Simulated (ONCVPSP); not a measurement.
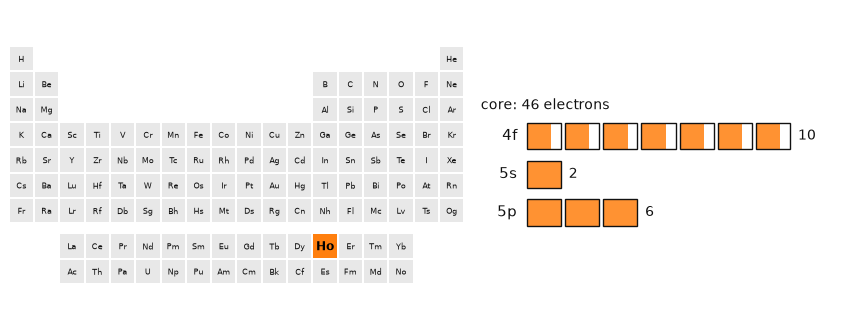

Fig. 1: Left, the place of holmium in the periodic table; right, the valence shells of the reference configuration: a box for each of the 2l + 1 orbitals, shaded by the share of the shell that is filled, with the electron count at the right. The shells are those of the unaltered input.

**Ho: pseudopotential generation**

Holmium (Ho, Z = 67), core [Kr] 4d10, reference valence 4f10 5s2 5p6 (an ion of charge +3), valence charge 21. (This line and the method describe the unaltered input from which the odd one was made.) Level asked for: ONCV potential, LDA (Perdew-Wang 92), scalar-relativistic, made with ONCVPSP 4.0.1.

**Input file**
```
# ATOM AND REFERENCE CONFIGURATION
# atsym  z   nc   nv     iexc    psfile
  Ho 67.00    9    3  -001012      upf
#
#   n    l    f
    1    0    2.00
    2    0    2.00
    2    1    6.00
    3    0    2.00
    3    1    6.00
    3    2   10.00
    4    0    2.00
    4    1    6.00
    4    2   10.00
    4    3   10.00
    5    0    2.00
    5    1    6.00
#
# PSEUDOPOTENTIAL AND OPTIMIZATION
# lmax
    3
#
#   l,   rc,      ep,       ncon, nbas, qcut
    0    1.85    0.00    4    8    7.50
    1    1.45    0.00    4    7    5.50
    2    1.30    0.06    4    7    8.20
    3    1.30    0.00    4    7   13.50
#
# LOCAL POTENTIAL
# lloc, lpopt,  rc(5),   dvloc0
    2    5    1.30    0.00
#
# VANDERBILT-KLEINMAN-BYLANDER PROJECTORs
# l, nproj, debl
    0    0    0.70
    1    2    3.90
    2    0    0.70
    3    2    2.90
#
# MODEL CORE CHARGE
# icmod, fcfact, rcfact
    3    5.50    1.10
#
# LOG DERIVATIVE ANALYSIS
# epsh1, epsh2, depsh
   -4.00    5.00    0.02
#
# OUTPUT GRID
# rlmax, drl
    6.00    0.01
#
# TEST CONFIGURATIONS
# ncnf
    4
# nvcnf
#   n    l    f
    4
    4    3   11.00
    5    0    2.00
    5    1    6.00
    6    0    2.00
#
    4
    4    3   11.00
    5    0    2.00
    5    1    6.00
    6    0    1.00
#
    3
    4    3   11.00
    5    0    2.00
    5    1    6.00
#
    4
    4    3   11.00
    5    0    2.00
    5    1    6.00
    6    1    1.00
#
```

Run as:
```bash
oncvpsp.x < Ho.dat > Ho.out
```

**Output (extracts)**
```
ONCVPSP  (Optimized Norm-Conservinng Vanderbilt PSeudopotential)
scalar-relativistic version 4.0.1

ONCVPSP  (Optimized Norm-Conservinng Vanderbilt PSeudopotential)
scalar-relativistic version 4.0.1 03/01/2019

While it is not required under the terms of the GNU GPL, it is
suggested that you cite D. R. Hamann, Phys. Rev. B 88, 085117 (2013)
in any publication utilizing these pseudopotentials.

test_data: must have nproj in [1,5] (0 OK lloc=4 or   0)
ERROR: test_data found   1 ERROR; stopping
```

**What the run reported**

- outcome: refused by the program
- hardware: 1 CPU thread, shared host

**What went wrong**

One thing in this input was made wrong on purpose: nproj of l = 0 set to 0. The generator stopped with the message “test_data: must have nproj in [1,5] (0 OK lloc=4 or 0)”.

Timing: the ONCVPSP run behind this lasted 0.01 s of wall time on one thread (processor not recorded).
